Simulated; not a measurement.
## Nudged elastic band, with input and output: CH$_{7}$ClSi$_{3}$ (part 1 of 2)

The run: nudged elastic band of CH$_{7}$ClSi$_{3}$. Method and program: RKS PBE/def2-SVP.

The run did not end well. One setting was made poor on purpose. It belongs to a series of runs on one base structure; here: band between the two ends.

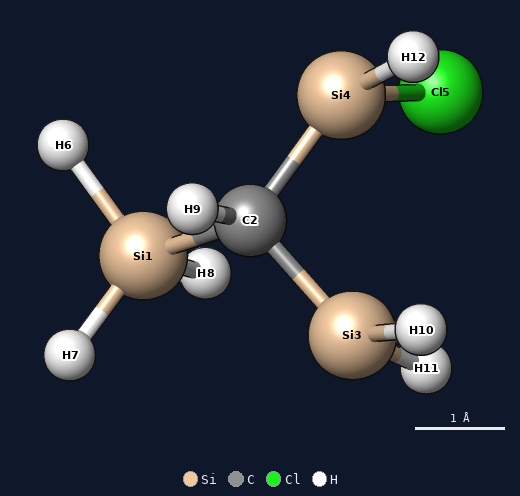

**Figure 1.** The input geometry (ball-and-stick view, seen at a tilt; atoms are numbered from 1 in the order of the input). Bond lengths as drawn: Cl–Si 2.11 Å, C–H 1.13 Å, C–Si 1.75 to 1.87 Å and H–Si 1.43 to 1.55 Å.

**Input**
```yaml
crystal:
  periodic: [false, false, false]
  atoms:
    - { symbol: Si, position_ang: [-1.2637, -0.555, 1.0873] }
    - { symbol: C, position_ang: [0.2929, 0.2694, 0.4555] }
    - { symbol: Si, position_ang: [1.3572, -0.9064, -0.2741] }
    - { symbol: Si, position_ang: [0.1132, 1.4811, -0.8079] }
    - { symbol: Cl, position_ang: [-0.9328, 0.8354, -2.5216] }
    - { symbol: H, position_ang: [-2.181, 0.5783, 1.614] }
    - { symbol: H, position_ang: [-0.9621, -1.445, 2.181] }
    - { symbol: H, position_ang: [-1.9831, -1.223, -0.0052] }
    - { symbol: H, position_ang: [0.7431, 0.7427, 1.377] }
    - { symbol: H, position_ang: [2.7672, -0.4033, -0.4821] }
    - { symbol: H, position_ang: [0.8708, -1.685, -1.3957] }
    - { symbol: H, position_ang: [1.2554, 2.2555, -1.1942] }
basis:
  gaussian: { orbitals: def2-SVP }
hamiltonian:
  xc: pbe
neb:
  order_check: false
  images: 5
  f_tol: 0.05
  max_iterations: 60
  final_atoms:
    - { symbol: Si, position_ang: [-1.2637, -0.555, 1.0873] }
    - { symbol: C, position_ang: [0.2929, 0.2694, 0.4555] }
    - { symbol: Si, position_ang: [1.3572, -0.9064, -0.2741] }
    - { symbol: Si, position_ang: [0.1132, 1.4811, -0.8079] }
    - { symbol: Cl, position_ang: [-1.47078, 2.84329, -0.51936] }
    - { symbol: H, position_ang: [-2.181, 0.5783, 1.614] }
    - { symbol: H, position_ang: [-0.9621, -1.445, 2.181] }
    - { symbol: H, position_ang: [-1.9831, -1.223, -0.0052] }
    - { symbol: H, position_ang: [0.7431, 0.7427, 1.377] }
    - { symbol: H, position_ang: [2.7672, -0.4033, -0.4821] }
    - { symbol: H, position_ang: [0.8708, -1.685, -1.3957] }
    - { symbol: H, position_ang: [1.27697, 2.17501, -1.27446] }
  initial_path:
    images:
      - { positions_ang: [[-1.2637, -0.555, 1.0873], [0.2929, 0.2694, 0.4555], [1.3572, -0.9064, -0.2741], [0.1132, 1.4811, -0.8079], [-0.9328, 0.8354, -2.5216], [-2.181, 0.5783, 1.614], [-0.9621, -1.445, 2.181], [-1.9831, -1.223, -0.0052], [0.7431, 0.7427, 1.377], [2.7672, -0.4033, -0.4821], [0.8708, -1.685, -1.3957], [1.2554, 2.2555, -1.1942]] }
      - { positions_ang: [[-1.25781369, -0.56729597, 1.06101691], [0.30208815, 0.25639916, 0.43658816], [1.39577763, -0.92633421, -0.22854844], [0.13736286, 1.4217216, -0.86853477], [-1.14260481, 1.09683993, -2.38993243], [-2.1995042, 0.56839077, 1.52835777], [-0.97117818, -1.41542101, 2.18862995], [-1.94366769, -1.2799552, -0.02185556], [0.72520108, 0.76536249, 1.34962293], [2.80326737, -0.41142362, -0.42252959], [0.94465044, -1.7470967, -1.33167886], [1.28352104, 2.18351276, -1.26713608]] }
      - { positions_ang: [[-1.25192738, -0.57959194, 1.03473382], [0.31127631, 0.24339832, 0.41767633], [1.43435527, -0.94626843, -0.18299687], [0.16152572, 1.36234321, -0.92916954], [-1.35240962, 1.35827986, -2.25826486], [-2.2180084, 0.55848155, 1.44271553], [-0.98025637, -1.38584203, 2.1962599], [-1.90423539, -1.33691039, -0.03851111], [0.70730215, 0.78802497, 1.32224586], [2.83933474, -0.41954724, -0.36295917], [1.01850088, -1.8091934, -1.26765772], [1.31164209, 2.11152552, -1.34007216]] }
      - { positions_ang: [[-1.24604107, -0.59188791, 1.00845074], [0.32046446, 0.23039748, 0.39876449], [1.4729329, -0.96620264, -0.13744531], [0.18568858, 1.30296481, -0.98980431], [-1.56221443, 1.61971979, -2.12659729], [-2.23651259, 0.54857232, 1.3570733], [-0.98933455, -1.35626304, 2.20388985], [-1.86480308, -1.39386559, -0.05516667], [0.68940323, 0.81068746, 1.29486878], [2.87540211, -0.42767086, -0.30338876], [1.09235132, -1.8712901, -1.20363658], [1.33976313, 2.03953827, -1.41300824]] }
      - { positions_ang: [[-1.25192738, -0.57959194, 1.03473382], [0.31127631, 0.24339832, 0.41767633], [1.43435527, -0.94626843, -0.18299687], [0.16152572, 1.36234321, -0.92916954], [-1.53173629, 2.02757653, -1.59085153], [-2.2180084, 0.55848155, 1.44271553], [-0.98025637, -1.38584203, 2.1962599], [-1.90423539, -1.33691039, -0.03851111], [0.70730215, 0.78802497, 1.32224586], [2.83933474, -0.41954724, -0.36295917], [1.01850088, -1.8091934, -1.26765772], [1.31883209, 2.08469552, -1.36682549]] }
      - { positions_ang: [[-1.25781369, -0.56729597, 1.06101691], [0.30208815, 0.25639916, 0.43658816], [1.39577763, -0.92633421, -0.22854844], [0.13736286, 1.4217216, -0.86853477], [-1.50125814, 2.43543326, -1.05510576], [-2.1995042, 0.56839077, 1.52835777], [-0.97117818, -1.41542101, 2.18862995], [-1.94366769, -1.2799552, -0.02185556], [0.72520108, 0.76536249, 1.34962293], [2.80326737, -0.41142362, -0.42252959], [0.94465044, -1.7470967, -1.33167886], [1.29790104, 2.12985276, -1.32064275]] }
      - { positions_ang: [[-1.2637, -0.555, 1.0873], [0.2929, 0.2694, 0.4555], [1.3572, -0.9064, -0.2741], [0.1132, 1.4811, -0.8079], [-1.47078, 2.84329, -0.51936], [-2.181, 0.5783, 1.614], [-0.9621, -1.445, 2.181], [-1.9831, -1.223, -0.0052], [0.7431, 0.7427, 1.377], [2.7672, -0.4033, -0.4821], [0.8708, -1.685, -1.3957], [1.27697, 2.17501, -1.27446]] }
```

Run on 2 threads of Intel Xeon (Sapphire Rapids), 16 GiB of memory available, shared host.

Launch command:
```bash
dft run input.yaml --threads 2 --pin off --max-ram 3072MiB --backend cpu --events-out ev --progress --plain --runs-dir out
```

**Log**
```
Engine: dft, x86_64-unknown-linux-gnu
Functional definition: PBE
  parameter kappa = 0.804
  parameter beta = 0.06672455060314922
  exchange = pbe_x(kappa = kappa, mu = beta*pi^2/3)
  correlation = pbe_c(beta = beta)
1347 factors; their error is unknown
mean field evaluation 1: about -37265.4834 eV, gradient 5.7e1 eV
mean field evaluation 2: about -37241.1998 eV, gradient 9.8e1 eV
mean field evaluation 4: about -37269.5497 eV, gradient 2.8e1 eV
mean field evaluation 8: about -37273.9321 eV, gradient 4.0e-1 eV
mean field evaluation 16: about -37273.8243 eV, gradient 7.8e-4 eV
mean field -37273.82431881 eV, -1369.7877786108 hartree, gradient 1.2e-5 eV, S^2 0.000000; 0 other end points of the search recorded, 0 dependent functions left out
the calculation of the forces begins
reference -37273.82435877 eV, -1369.7877800792 hartree; 36, 36 occupied and 85, 85 virtual orbitals, 1347 factors
1347 factors; their error is unknown
mean field evaluation 32: about -37273.0198 eV, gradient 1.8e-1 eV
mean field -37273.01992519 eV, -1369.7582176905 hartree, gradient 4.1e-5 eV, S^2 0.000000; 1 other end points of the search recorded, 0 dependent functions left out
[... from here on the field's lines of each further geometry are left out, up to the last ...]
WARN: NEB end point (image 0): max|allowed force component| = 3.882e0 eV/Å (the criterion of neb.relax_end_points is 1.000e-2). That is over neb.f_tol: it is no minimum, so the barrier can be far off. Relax it first
WARN: NEB end point (image 6): max|allowed force component| = 3.957e0 eV/Å (the criterion of neb.relax_end_points is 1.000e-2). That is over neb.f_tol: it is no minimum, so the barrier can be far off. Relax it first
NEB iter   1: max|band force component| = 3.944e0 eV/Å  barrier→ = 0.8044 eV  barrier← = 0.0000 eV  Δτ_max = 0.1856 Å  (254 SCF iters)
NEB iter   2: max|band force component| = 2.188e0 eV/Å  barrier→ = 0.8044 eV  barrier← = 0.0000 eV  Δτ_max = 0.1993 Å  (154 SCF iters)
NEB iter   3: max|band force component| = 1.057e0 eV/Å  barrier→ = 0.8044 eV  barrier← = 0.0000 eV  Δτ_max = 0.2000 Å  (167 SCF iters)
NEB iter   4: max|band force component| = 2.319e0 eV/Å  barrier→ = 0.8044 eV  barrier← = 0.0000 eV  Δτ_max = 0.1009 Å  (167 SCF iters)
NEB iter   5: max|band force component| = 9.846e-1 eV/Å  barrier→ = 0.8044 eV  barrier← = 0.0000 eV  Δτ_max = 0.1958 Å  (149 SCF iters)
NEB iter   6: max|band force component| = 7.071e-1 eV/Å  barrier→ = 0.8044 eV  barrier← = 0.0000 eV  Δτ_max = 0.2000 Å  (154 SCF iters)
NEB iter   7: max|band force component| = 6.514e-1 eV/Å  barrier→ = 0.8044 eV  barrier← = 0.0000 eV  Δτ_max = 0.1663 Å  (152 SCF iters)
NEB iter   8: max|band force component| = 4.481e-1 eV/Å  barrier→ = -0.8086 eV  barrier← = -1.6130 eV  CI = image 1  Δτ_max = 0.1998 Å  (147 SCF iters)
NEB iter   9: max|band force component| = 3.791e-1 eV/Å  barrier→ = -0.8710 eV  barrier← = -1.6754 eV  CI = image 1  Δτ_max = 0.2000 Å  (149 SCF iters)
NEB iter  10: max|band force component| = 5.361e-1 eV/Å  barrier→ = -0.8168 eV  barrier← = -1.6212 eV  CI = image 1  Δτ_max = 0.1995 Å  (148 SCF iters)
NEB iter  11: max|band force component| = 6.892e-1 eV/Å  barrier→ = -0.7581 eV  barrier← = -1.5625 eV  CI = image 1  Δτ_max = 0.0999 Å  (161 SCF iters)
NEB iter  12: max|band force component| = 9.828e-1 eV/Å  barrier→ = -0.7037 eV  barrier← = -1.5081 eV  CI = image 1  Δτ_max = 0.1991 Å  (149 SCF iters)
NEB iter  13: max|band force component| = 1.807e0 eV/Å  barrier→ = -0.5181 eV  barrier← = -1.3225 eV  CI = image 1  Δτ_max = 0.2000 Å  (145 SCF iters)
NEB iter  14: max|band force component| = 2.688e0 eV/Å  barrier→ = -0.3299 eV  barrier← = -1.1343 eV  CI = image 1  Δτ_max = 0.1964 Å  (159 SCF iters)
NEB iter  15: max|band force component| = 1.991e0 eV/Å  barrier→ = -0.4806 eV  barrier← = -1.2850 eV  CI = image 1  Δτ_max = 0.1988 Å  (159 SCF iters)
NEB iter  16: max|band force component| = 1.218e0 eV/Å  barrier→ = -0.6355 eV  barrier← = -1.4399 eV  CI = image 1  Δτ_max = 0.2000 Å  (148 SCF iters)
NEB iter  17: max|band force component| = 1.405e0 eV/Å  barrier→ = -0.6687 eV  barrier← = -1.4731 eV  CI = image 1  Δτ_max = 0.1967 Å  (150 SCF iters)
NEB iter  18: max|band force component| = 1.678e0 eV/Å  barrier→ = -0.5693 eV  barrier← = -1.3737 eV  CI = image 1  Δτ_max = 0.2000 Å  (137 SCF iters)
NEB iter  19: max|band force component| = 2.379e0 eV/Å  barrier→ = -0.5228 eV  barrier← = -1.3272 eV  CI = image 1  Δτ_max = 0.1983 Å  (157 SCF iters)
NEB iter  20: max|band force component| = 8.233e-1 eV/Å  barrier→ = -0.7217 eV  barrier← = -1.5261 eV  CI = image 1  Δτ_max = 0.1933 Å  (157 SCF iters)
NEB iter  21: max|band force component| = 1.707e0 eV/Å  barrier→ = -0.6342 eV  barrier← = -1.4386 eV  CI = image 1  Δτ_max = 0.2000 Å  (146 SCF iters)
NEB iter  22: max|band force component| = 1.457e0 eV/Å  barrier→ = -0.6152 eV  barrier← = -1.4196 eV  CI = image 1  Δτ_max = 0.2000 Å  (148 SCF iters)
NEB iter  23: max|band force component| = 1.502e0 eV/Å  barrier→ = -0.6531 eV  barrier← = -1.4575 eV  CI = image 1  Δτ_max = 0.1992 Å  (146 SCF iters)
NEB iter  24: max|band force component| = 1.366e0 eV/Å  barrier→ = -0.6275 eV  barrier← = -1.4319 eV  CI = image 1  Δτ_max = 0.1982 Å  (151 SCF iters)
NEB iter  25: max|band force component| = 1.449e0 eV/Å  barrier→ = -0.6735 eV  barrier← = -1.4779 eV  CI = image 1  Δτ_max = 0.1995 Å  (149 SCF iters)
NEB iter  26: max|band force component| = 1.699e0 eV/Å  barrier→ = -0.5551 eV  barrier← = -1.3595 eV  CI = image 1  Δτ_max = 0.2000 Å  (151 SCF iters)
NEB iter  27: max|band force component| = 2.440e0 eV/Å  barrier→ = -0.5287 eV  barrier← = -1.3331 eV  CI = image 1  Δτ_max = 0.2000 Å  (158 SCF iters)
NEB iter  28: max|band force component| = 1.122e0 eV/Å  barrier→ = -0.6901 eV  barrier← = -1.4945 eV  CI = image 1  Δτ_max = 0.1958 Å  (158 SCF iters)
NEB iter  29: max|band force component| = 1.933e0 eV/Å  barrier→ = -0.5619 eV  barrier← = -1.3663 eV  CI = image 1  Δτ_max = 0.2000 Å  (149 SCF iters)
NEB iter  30: max|band force component| = 1.574e0 eV/Å  barrier→ = -0.5698 eV  barrier← = -1.3742 eV  CI = image 1  Δτ_max = 0.1991 Å  (154 SCF iters)
NEB iter  31: max|band force component| = 1.429e0 eV/Å  barrier→ = -0.6425 eV  barrier← = -1.4468 eV  CI = image 1  Δτ_max = 0.1976 Å  (143 SCF iters)
NEB iter  32: max|band force component| = 1.949e0 eV/Å  barrier→ = -0.5339 eV  barrier← = -1.3383 eV  CI = image 1  Δτ_max = 0.1754 Å  (145 SCF iters)
NEB iter  33: max|band force component| = 2.676e0 eV/Å  barrier→ = -0.3809 eV  barrier← = -1.1853 eV  CI = image 1  Δτ_max = 0.1988 Å  (150 SCF iters)
NEB iter  34: max|band force component| = 1.426e0 eV/Å  barrier→ = -0.6082 eV  barrier← = -1.4126 eV  CI = image 1  Δτ_max = 0.1961 Å  (160 SCF iters)
NEB iter  35: max|band force component| = 2.088e0 eV/Å  barrier→ = -0.5966 eV  barrier← = -1.4010 eV  CI = image 1  Δτ_max = 0.1996 Å  (149 SCF iters)
NEB iter  36: max|band force component| = 1.594e0 eV/Å  barrier→ = -0.6067 eV  barrier← = -1.4111 eV  CI = image 1  Δτ_max = 0.2000 Å  (151 SCF iters)
NEB iter  37: max|band force component| = 2.333e0 eV/Å  barrier→ = -0.5529 eV  barrier← = -1.3573 eV  CI = image 1  Δτ_max = 0.2000 Å  (152 SCF iters)
NEB iter  38: max|band force component| = 9.779e-1 eV/Å  barrier→ = -0.7333 eV  barrier← = -1.5377 eV  CI = image 1  Δτ_max = 0.1994 Å  (152 SCF iters)
NEB iter  39: max|band force component| = 2.284e0 eV/Å  barrier→ = -0.5786 eV  barrier← = -1.3830 eV  CI = image 1  Δτ_max = 0.2000 Å  (159 SCF iters)
NEB iter  40: max|band force component| = 1.398e0 eV/Å  barrier→ = -0.6591 eV  barrier← = -1.4635 eV  CI = image 1  Δτ_max = 0.1955 Å  (155 SCF iters)
NEB iter  41: max|band force component| = 1.715e0 eV/Å  barrier→ = -0.6297 eV  barrier← = -1.4341 eV  CI = image 1  Δτ_max = 0.1995 Å  (147 SCF iters)
NEB iter  42: max|band force component| = 1.318e0 eV/Å  barrier→ = -0.6440 eV  barrier← = -1.4484 eV  CI = image 1  Δτ_max = 0.1994 Å  (155 SCF iters)
NEB iter  43: max|band force component| = 1.667e0 eV/Å  barrier→ = -0.6805 eV  barrier← = -1.4849 eV  CI = image 1  Δτ_max = 0.1998 Å  (151 SCF iters)
NEB iter  44: max|band force component| = 1.154e0 eV/Å  barrier→ = -0.6862 eV  barrier← = -1.4906 eV  CI = image 1  Δτ_max = 0.2000 Å  (161 SCF iters)
NEB iter  45: max|band force component| = 1.344e0 eV/Å  barrier→ = -0.7176 eV  barrier← = -1.5220 eV  CI = image 1  Δτ_max = 0.1968 Å  (149 SCF iters)
NEB iter  46: max|band force component| = 1.368e0 eV/Å  barrier→ = -0.6586 eV  barrier← = -1.4630 eV  CI = image 1  Δτ_max = 0.2000 Å  (148 SCF iters)
NEB iter  47: max|band force component| = 2.665e0 eV/Å  barrier→ = -0.5284 eV  barrier← = -1.3328 eV  CI = image 1  Δτ_max = 0.2000 Å  (163 SCF iters)
NEB iter  48: max|band force component| = 1.098e0 eV/Å  barrier→ = -0.7157 eV  barrier← = -1.5201 eV  CI = image 1  Δτ_max = 0.1987 Å  (158 SCF iters)
NEB iter  49: max|band force component| = 1.883e0 eV/Å  barrier→ = -0.6008 eV  barrier← = -1.4052 eV  CI = image 1  Δτ_max = 0.1987 Å  (152 SCF iters)
NEB iter  50: max|band force component| = 1.288e0 eV/Å  barrier→ = -0.6477 eV  barrier← = -1.4521 eV  CI = image 1  Δτ_max = 0.2000 Å  (149 SCF iters)
NEB iter  51: max|band force component| = 2.309e0 eV/Å  barrier→ = -0.5696 eV  barrier← = -1.3740 eV  CI = image 1  Δτ_max = 0.1953 Å  (160 SCF iters)
NEB iter  52: max|band force component| = 6.794e-1 eV/Å  barrier→ = -0.7508 eV  barrier← = -1.5552 eV  CI = image 1  Δτ_max = 0.1949 Å  (160 SCF iters)
NEB iter  53: max|band force component| = 1.401e0 eV/Å  barrier→ = -0.7418 eV  barrier← = -1.5462 eV  CI = image 1  Δτ_max = 0.2000 Å  (150 SCF iters)
NEB iter  54: max|band force component| = 9.485e-1 eV/Å  barrier→ = -0.7197 eV  barrier← = -1.5241 eV  CI = image 1  Δτ_max = 0.2000 Å  (159 SCF iters)
NEB iter  55: max|band force component| = 1.582e0 eV/Å  barrier→ = -0.7203 eV  barrier← = -1.5247 eV  CI = image 1  Δτ_max = 0.1978 Å  (158 SCF iters)
NEB iter  56: max|band force component| = 9.123e-1 eV/Å  barrier→ = -0.7206 eV  barrier← = -1.5250 eV  CI = image 1  Δτ_max = 0.2000 Å  (160 SCF iters)
NEB iter  57: max|band force component| = 1.104e0 eV/Å  barrier→ = -0.7532 eV  barrier← = -1.5576 eV  CI = image 1  Δτ_max = 0.1979 Å  (149 SCF iters)
NEB iter  58: max|band force component| = 1.101e0 eV/Å  barrier→ = -0.6978 eV  barrier← = -1.5022 eV  CI = image 1  Δτ_max = 0.1992 Å  (150 SCF iters)
NEB iter  59: max|band force component| = 1.935e0 eV/Å  barrier→ = -0.5500 eV  barrier← = -1.3543 eV  CI = image 1  Δτ_max = 0.1941 Å  (146 SCF iters)
the calculation of the forces begins
reference -37275.54800938 eV, -1369.8511230709 hartree; 36, 36 occupied and 85, 85 virtual orbitals, 1347 factors
these checks for a lower state are left out or cut short: starts, cluster_reference, orbital_swaps, neighbouring_geometries, increment
1347 factors; their error is unknown
mean field -37275.25231337 eV, -1369.8402564430 hartree, gradient 7.6e-6 eV, S^2 0.000000; 0 other end points of the search recorded, 0 dependent functions left out
the calculation of the forces begins
reference -37275.25235347 eV, -1369.8402579167 hartree; 36, 36 occupied and 85, 85 virtual orbitals, 1347 factors
NEB iter  60: max|band force component| = 1.703e0 eV/Å  barrier→ = -0.5216 eV  barrier← = -1.3260 eV  CI = image 1  Δτ_max = 0.1996 Å  (152 SCF iters)
```

Timing: the PBE/def2-SVP path search behind this (12 atoms in its input) lasted 8.5 min of wall time on 2 threads of Intel Xeon Platinum 8488C (Sapphire Rapids). The machine was shared with other jobs. The program was a development build.
